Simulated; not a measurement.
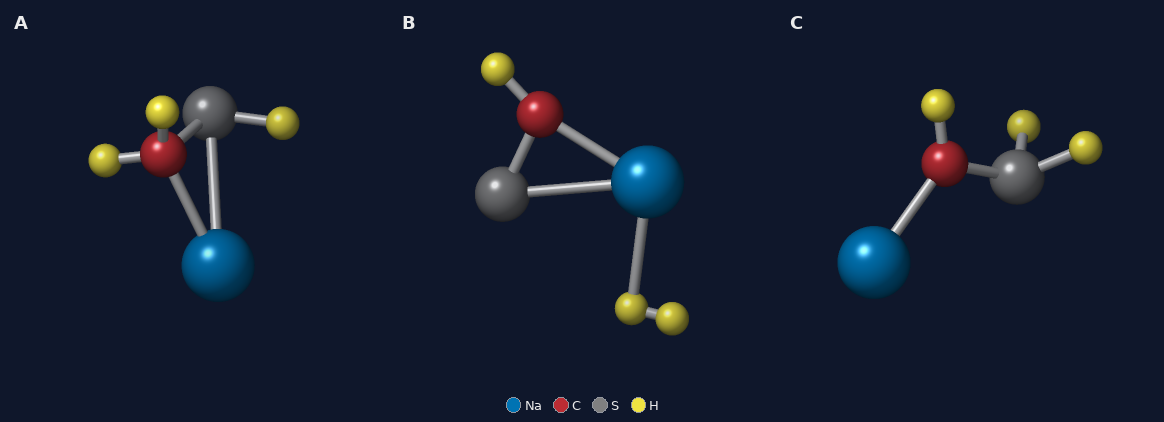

3 stationary structures of one formula. Geometries: PBE0-D4/def2-TZVP. Electronic energies: RHF-CCSD(T) (frozen core)/def2-TZVPP, without zero-point energy. No frequency run is at hand to confirm each as a minimum.

### Rank them by energy, lowest first.

A is lowest (C1); B lies 0.991 eV above it (Cs), C lies 2.612 eV above it (Cs).

Cost: 3 timed runs behind this (CCSD(T)/def2-TZVPP; inputs of 6 atoms) took 19 to 24 s of wall time each, on 2 threads of Arm Neoverse V1. The hosts were shared, and the program was a development build.
